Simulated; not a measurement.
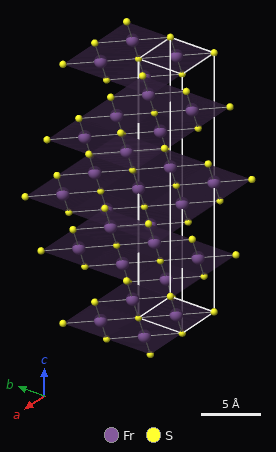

Starting structure of solid FrS (built on the CsS-type type). The picture is a polyhedral view of the conventional cell (2 times the calculation's cell), repeated 2 × 2 × 1 with one cell outlined, seen from a free direction. Lengths and directions refer to the drawn axes.

Case: volume × 0.980.

Method: DFT PBE, scalar-relativistic, plane waves, PAW.

The input:
```yaml
crystal:
  lattice:
    - [-2.3231330963, 2.3231330963, 12.739322448]
    - [2.3231330963, -2.3231330963, 12.739322448]
    - [2.3231330963, 2.3231330963, -12.739322448]
  atoms:
    - { symbol: Fr, position: [0.5, 0.5, 0.0] }
    - { symbol: Fr, position: [0.25, 0.75, 0.5] }
    - { symbol: S, position: [0.0, 0.0, 0.0] }
    - { symbol: S, position: [0.75, 0.25, 0.5] }
basis:
  ecutwfc: 600
  ecutrho_ratio: 5
kpoints:
  mp_grid: { grid: [10, 10, 10] }
hamiltonian:
  xc: pbe
scf:
  occupations: { method: gaussian, width: 0.05 }
output:
  forces: true
  stress: true
  eigenvalues: true
relax:
  f_tol: 0.01
  max_steps: 40
  cell: { stress_tol: 0.1, fix: [volume] }
```

**Where does the relaxation end?**

No atom moves by more than 0.005 Å relative to the cell. The drawn cell changes at constant volume: a = b 4.646 → 4.678 Å (+0.7 %), c 25.479 → 25.134 Å (−1.4 %). Among the contacts that change: Fr1–S3 3.285 → 3.308 Å. The space group stays I4_1/amd (No. 141). The energy falls by 2.7 meV per cell of the calculation in 2 accepted moves (3 points after the start). All forces vanish by symmetry, so only the cell relaxes. The pressure goes from 0.12 to −0.03 GPa. The SCF was repeated once at an unchanged geometry on a basis and grid sized afresh for the cell, which shifted the energy by less than 0.05 meV per cell of the calculation at most.

Final geometry:

```xyz
4
Lattice="-2.3390 2.3390 12.5669 2.3390 -2.3390 12.5669 2.3390 2.3390 -12.5669" Properties=species:S:1:pos:R:3 pbc="T T T"
Fr    0.0000    0.0000   12.5669
Fr    2.3390    0.0000    6.2834
S     2.3390    2.3390  -12.5669
S     0.0000    2.3390    6.2834
```

The end point in the same view:

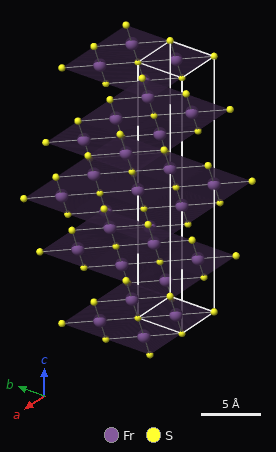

Time and hardware: the PBE fixed-volume relaxation behind this (4 atoms in its input) took 6.3 min of wall time on 2 threads (processor not recorded). The program was a development build.
